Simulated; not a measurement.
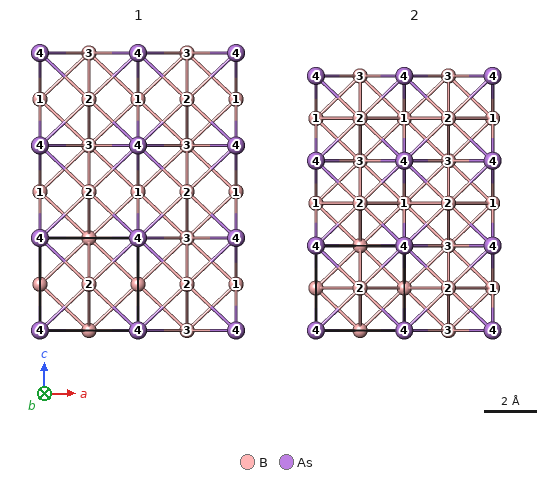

Two geometries of a crystal of B₃As (a generated structure, set up in P4/mmm) (coarse preliminary run), drawn at one scale. One is the start of a relaxation, the other its converged end. Style: ball-and-stick. Shown: the cell of the calculation, repeated 2 × 1 × 3 with one cell outlined, along the b axis.

Computed with DFT PBE, scalar-relativistic, plane waves, PAW. Set-up: plane-wave cutoff 420 eV; k-point mesh 4 × 4 × 6; occupations gaussian; smearing width 0.1 eV; no spin polarisation; cell and atoms relaxed; force threshold 0.04 eV/Å; at most 70 steps.

### Which of the two is the end point?

Structure 2 is the relaxed one. Over 5 accepted moves (8 points after the start) the energy falls by 1.125 eV per cell of the calculation. All forces vanish by symmetry, so only the cell relaxes. The pressure goes from −20.72 to −0.12 GPa. The line search rejected the trial steps at points 3, 5 of the run, counted from 0. The SCF was repeated once at an unchanged geometry on a basis and grid sized afresh for the cell, which shifted the energy by 4.3 meV per cell of the calculation at most. The atoms keep their places relative to the cell (all moves are under 0.005 Å). The volume changes by −25.6 %, with a = b 3.794 → 3.418 Å (−9.9 %), c 3.579 → 3.284 Å (−8.3 %). Near-neighbour distances that change, for instance: B3–As4 2.683 → 2.417 Å, B1–B2 2.683 → 2.417 Å, B1–As4 2.608 → 2.370 Å, B1–B3 2.608 → 2.370 Å. The space group stays P4/mmm (No. 123). Cost: 28 s on 1 thread of Intel(R) Xeon(R) Processor @ 2.50GHz (Skylake/Cascade Lake), with other jobs on the host, peak memory 0.34 GiB.

Limits of the set-up: the k-point mesh may be coarse for a cell with partly filled bands.
